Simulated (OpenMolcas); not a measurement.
**BMK/6-31G run of C8H16 (SMILES C[C@@H]1CCCC[C@H]1C)**

What is the vertical ionisation energy of C8H16 at BMK/6-31G? 

The results are computed with OpenMolcas 26.06.

## (1) The molecule

C8H16: 24 atoms, total charge 0, spin state singlet. As SMILES, `C[C@@H]1CCCC[C@H]1C`. Geometry: relaxed at GFN2-xTB. This is a higher conformer, about 10 kJ/mol above the lowest found by a separate search.

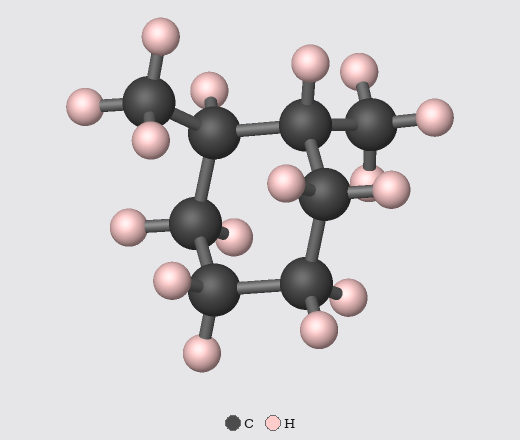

Viewed from a chosen angle; carbon dark grey, hydrogen pink.

## (2) The energy at BMK/6-31G

job.inp

```
>>> EXPORT MOLCAS_PRINT=2

&GATEWAY
 BASLIB = $CurrDir
 COORD
 24
 bohr
 C      1.96149792    -2.53514319    -2.73447150
 C      1.86534866    -1.13411913    -0.20957063
 C     -0.00281569    -2.37895732     1.62057243
 C     -2.74949482    -1.94558643     0.86262218
 C     -3.29827129     0.87498099     0.66652530
 C     -1.51901855     2.11037055    -1.23455808
 C      1.27222032     1.68903721    -0.58358522
 C      2.06669898     3.24760773     1.71570125
 H      0.16455735    -2.43893723    -3.72105971
 H      3.40424713    -1.71717523    -3.95009452
 H      2.42366824    -4.51580293    -2.43135943
 H      3.75477243    -1.27290062     0.63368186
 H      0.29311542    -1.61318360     3.51404022
 H      0.38586318    -4.40487601     1.70942736
 H     -3.13035022    -2.84923456    -0.95164718
 H     -3.99552353    -2.81210145     2.26241791
 H     -3.06849949     1.75183281     2.51909941
 H     -5.25372209     1.17442699     0.07513551
 H     -1.89250402     4.13889706    -1.32437676
 H     -1.90182037     1.33150103    -3.10678534
 H      2.39827032     2.35960653    -2.19047604
 H      1.05790648     2.66944602     3.40655259
 H      1.68242317     5.24049400     1.38722905
 H      4.08143048     3.02979790     2.06501712
 BASIS = 6-31G
 GROUP = NoSym

&SEWARD

&SCF
 KSDFT = 2
 1.0 HYB_MGGA_X_BMK
 1.0 GGA_C_BMK
 PRORBITALS = 1 1
```

The basis set 6-31G is read from a file made from the Basis Set Exchange's data (not shown).

Command:

```
$ export MOLCAS_MEM=1860
$ pymolcas job.inp > job.log
```

Standard output, cut to the lines that bear on the results:

```text
--- Start Module: gateway ---
[...]
--- Stop Module: gateway /rc=_RC_ALL_IS_WELL_ ---
--- Start Module: seward ---
[...]
      Basis functions          104
--- Stop Module: seward /rc=_RC_ALL_IS_WELL_ ---
[...]
--- Start Module: scf ---
[...]
       Convergence after  10 Iterations
[...]
::    Total KS-DFT energy                            -314.1918379096
[...]
      Total spin, S                                     0.0000000000
[...]
      Total electronic charge=   64.000000
      Total            charge=   -0.000000
[...]
      Dipole Moment (debye):
      Origin of the operator (angstrom)=   -0.0210   -0.0037    0.0054
                   X=  1.5783E-02               Y=  3.8293E-03               Z= -4.6917E-03           Total=  1.6905E-02
      Quadrupole Moment (debye*angstrom):
[...]
--- Stop Module: scf /rc=_RC_ALL_IS_WELL_ ---
[...]
```

Run time: 30 s. Hardware: 1 thread of Arm Neoverse V1, shared host; peak memory 0.59 GiB.

## (3) The doublet cation, same level

job.input

```
&gateway
 baslib = $CurrDir
 coord
 24
 bohr
 C      1.96149792    -2.53514319    -2.73447150
 C      1.86534866    -1.13411913    -0.20957063
 C     -0.00281569    -2.37895732     1.62057243
 C     -2.74949482    -1.94558643     0.86262218
 C     -3.29827129     0.87498099     0.66652530
 C     -1.51901855     2.11037055    -1.23455808
 C      1.27222032     1.68903721    -0.58358522
 C      2.06669898     3.24760773     1.71570125
 H      0.16455735    -2.43893723    -3.72105971
 H      3.40424713    -1.71717523    -3.95009452
 H      2.42366824    -4.51580293    -2.43135943
 H      3.75477243    -1.27290062     0.63368186
 H      0.29311542    -1.61318360     3.51404022
 H      0.38586318    -4.40487601     1.70942736
 H     -3.13035022    -2.84923456    -0.95164718
 H     -3.99552353    -2.81210145     2.26241791
 H     -3.06849949     1.75183281     2.51909941
 H     -5.25372209     1.17442699     0.07513551
 H     -1.89250402     4.13889706    -1.32437676
 H     -1.90182037     1.33150103    -3.10678534
 H      2.39827032     2.35960653    -2.19047604
 H      1.05790648     2.66944602     3.40655259
 H      1.68242317     5.24049400     1.38722905
 H      4.08143048     3.02979790     2.06501712
 basis = 6-31G
 group = NoSym

&seward

&scf
 uhf
 charge = 1
 spin = 2
 ksdft = 2
 1.0 HYB_MGGA_X_BMK
 1.0 GGA_C_BMK
 prorbitals = 1 1
```

The basis set 6-31G is read from a file made from the Basis Set Exchange's data (not shown).

Command:

```
$ export MOLCAS_MEM=1860
$ pymolcas job.input > job.log
```

Standard output, cut to the lines that bear on the results:

```text
--- Start Module: gateway ---
[...]
--- Stop Module: gateway /rc=_RC_ALL_IS_WELL_ ---
--- Start Module: seward ---
[...]
      Basis functions          104
--- Stop Module: seward /rc=_RC_ALL_IS_WELL_ ---
[...]
--- Start Module: scf ---
[...]
       Convergence after  22 Iterations
[...]
::    Total KS-DFT energy                            -313.8291304453
[...]
      Total spin, S                                     0.5013232570
[...]
      Total electronic charge=   63.000000
      Total            charge=    1.000000
[...]
      Dipole Moment (debye):
      Origin of the operator (angstrom)=   -0.0210   -0.0037    0.0054
                   X= -2.6123E-01               Y= -4.3721E-02               Z=  6.4775E-02           Total=  2.7267E-01
      Center of Charge (angstrom)
[...]
--- Stop Module: scf /rc=_RC_ALL_IS_WELL_ ---
[...]
```

Run time: 89 s. Hardware: 1 thread of Arm Neoverse V1, shared host; peak memory 0.59 GiB.

## (4) Results

Level: BMK/6-31G.

| quantity | value |
| --- | --- |
| singlet C8H16: total energy | -314.19184 Eh |
| singlet C8H16: dipole moment | 0.02 D |
| singlet C8H16: HOMO energy | -8.60 eV |
| singlet C8H16: LUMO energy | 3.20 eV |
| singlet C8H16: HOMO–LUMO gap | 11.80 eV |
| doublet cation: total energy | -313.82913 Eh |
| doublet cation: HOMO energy (highest over α and β) | -14.11 eV |
| doublet cation: LUMO energy (lowest over α and β) | -11.15 eV |
| doublet cation: ⟨S²⟩ | 0.753 |
| vertical ionisation energy (to the doublet cation) | 9.870 eV |

**Reading.** This program's gradients are faulty for this kind of reference, so any forces in the log (doublet cation) can't be trusted; the energy can. The vertical ionisation energy comes to 9.87 eV (228 kcal/mol). −ε(HOMO) before ionisation, 8.60 eV, is 1.27 eV below this ionisation energy. Mulliken charges (singlet C8H16) run from -0.45 on C1 to +0.14 on H10. Mulliken charges (doublet cation) run from -0.47 on C1 to +0.26 on H19; they depend strongly on the basis.
